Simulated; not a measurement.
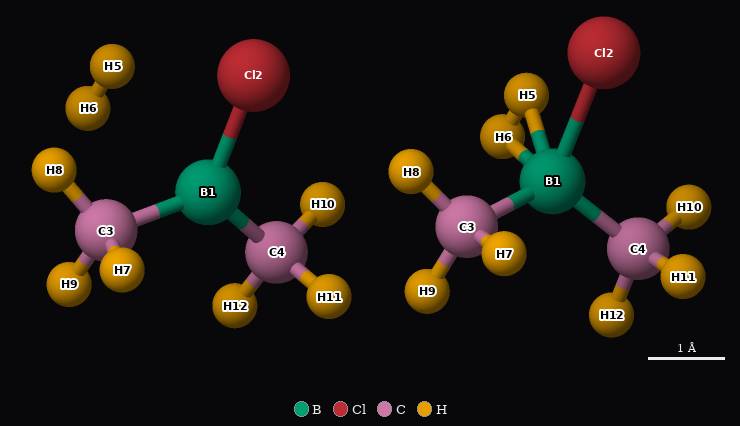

Two geometries of C₂H₈BCl (started from a transition state, displaced along its imaginary mode), drawn at one scale. One is the start of a relaxation, the other its converged end. Style: ball-and-stick. Shown at a tilt.

Computed with RKS PBE0-D4/def2-TZVP. (force threshold 0.005 eV/Å; at most 200 steps)

Which one is relaxed?

Answer. The left one is the relaxed one. The largest moves after the best rigid fit, 1.18 Å, are those of H5 and H6. By element the largest moves are H 1.18 Å, B 0.65 Å, Cl 0.60 Å, C 0.22 Å. Among the contacts that change: B1–H6 1.410 → 3.225 Å, B1–H5 1.402 → 3.041 Å, Cl2–H5 1.837 → 3.369 Å, B1–Cl2 1.968 → 1.774 Å. Bonds break, among them: B1–H5 (1.40 → 3.04 Å), B1–H6 (1.41 → 3.23 Å). Among the angles between lasting bonds that change: Cl2–B1–C3 112.4° → 117.5°, C3–B1–C4 122.5° → 124.8°. The energy falls by 96.6 kJ/mol in 18 accepted moves (20 points after the start). Largest force component: 2.1 eV/Å at the start, 0.0013 eV/Å at the end. The line search rejected the trial steps at points 11, 19 of the run, counted from 0.

Timing: a run of the PBE0-D4/def2-TZVP calculation behind this (12 atoms in its input) took 52 s on 4 threads of Arm Neoverse V1. The command was `dft run in.yaml --threads 4 --pin off --events-out ev --progress --plain --max-ram 9574MiB`. The host was shared, so the time is rough. The program was a development build.
